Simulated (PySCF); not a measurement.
**C₅H₁₁AlCl₂O: density, localisation and related maps**

Input

```
{"job": {"kind": "nmr", "xc": "PBE0", "basis": "pcSseg-1"}, "charge": 0, "multiplicity": 1}
Al     2.075637     0.710975     1.140061
O      1.060324    -0.528149     0.164715
C      0.983533    -0.279813    -1.226175
C     -0.494909     0.034432    -1.494759
C     -1.223731    -0.470145    -0.230630
C     -1.712775     0.690601     0.629114
Cl    -2.881248     1.682824    -0.270411
Cl    -2.499897     0.076328     2.099866
C     -0.112921    -1.231985     0.504488
H      1.647151     0.180145     2.557578
H      1.423883     2.064917     0.626035
H      3.470157     0.333944     0.522690
H      1.656521     0.551609    -1.444539
H      1.312347    -1.170895    -1.772995
H     -0.649179     1.103975    -1.622874
H     -0.852178    -0.472218    -2.388816
H     -2.069694    -1.116338    -0.468856
H     -0.883416     1.337648     0.939058
H     -0.211632    -1.221759     1.589517
H     -0.043121    -2.265416     0.143899
```

Command:

```sh
OMP_NUM_THREADS=1 python probes_run.py task.json out
```

Geometry: GFN2-xTB.

Method: PBE0/pcSseg-1, SCF density, gas phase, non-relativistic in PySCF.

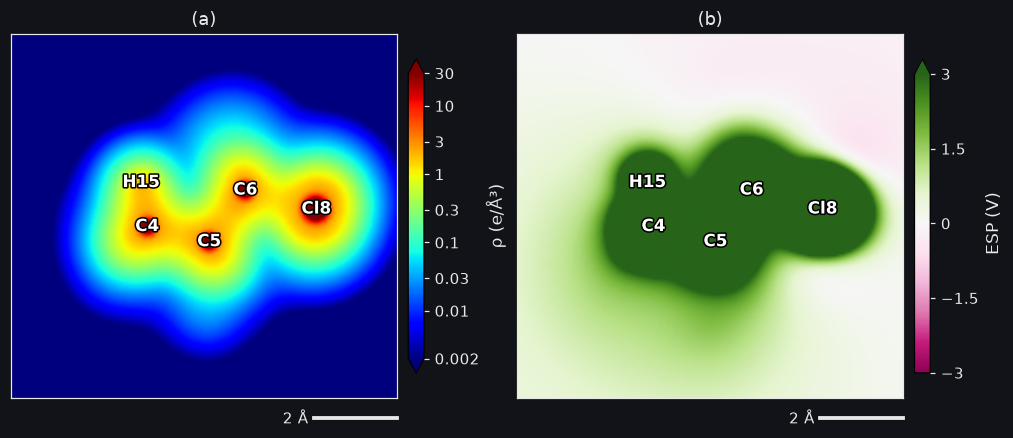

Figure 1. (a) total electron density; (b) electrostatic potential on the plane of atoms C5, C6 and Cl8.

Describe what can be read from this map.

Answer.
- The section cuts through C, Cl and H sites.
- C–C (1.53 Å): ρ at the midpoint is about 1.7 e/Å³.
- C–Cl (1.78 Å): ρ is about 1.3 e/Å³ halfway.
- C–H (1.09 Å): the density is about 2 e/Å³ at the midpoint.
- In this plane, outside the dense part of the molecule, the potential is most negative (−0.5 V) near Cl8.

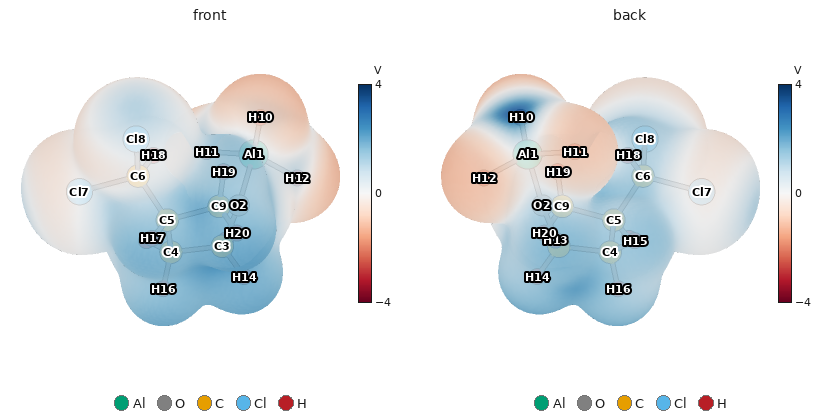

Figure 2. The molecular electrostatic potential painted on the density surface at 0.004 e/bohr³, seen from the front and from behind; red is negative and blue positive.

Which sites attract a positive test charge, and which a negative one?

Answer. A positive charge is drawn to the negative regions and a negative charge to the positive ones. The most negative region (about −1.2 V, or −28 kcal/mol for a unit charge) lies over H10 and H12, the most positive (about +2.9 V, or +67 kcal/mol for a unit charge) over Al1. Cl7 shows a σ-hole: about +1.1 V, or +25 kcal/mol for a unit charge at the tip opposite its bond, against about 0.0 V on its flanks. Cl8 shows a σ-hole: about +1.0 V, or +23 kcal/mol for a unit charge at the tip opposite its bond, against about 0.0 V on its flanks.

What dipole moment does the calculation give?

Answer. Its dipole moment is 5.06 D.

Timing: the PBE0/pcSseg-1 NMR shielding run behind this (20 atoms in its input) took 1.9 min (wall time) on one thread of Arm Neoverse N1, with a peak memory of 1.1 GiB. The host was shared with other jobs, which can slow a run.
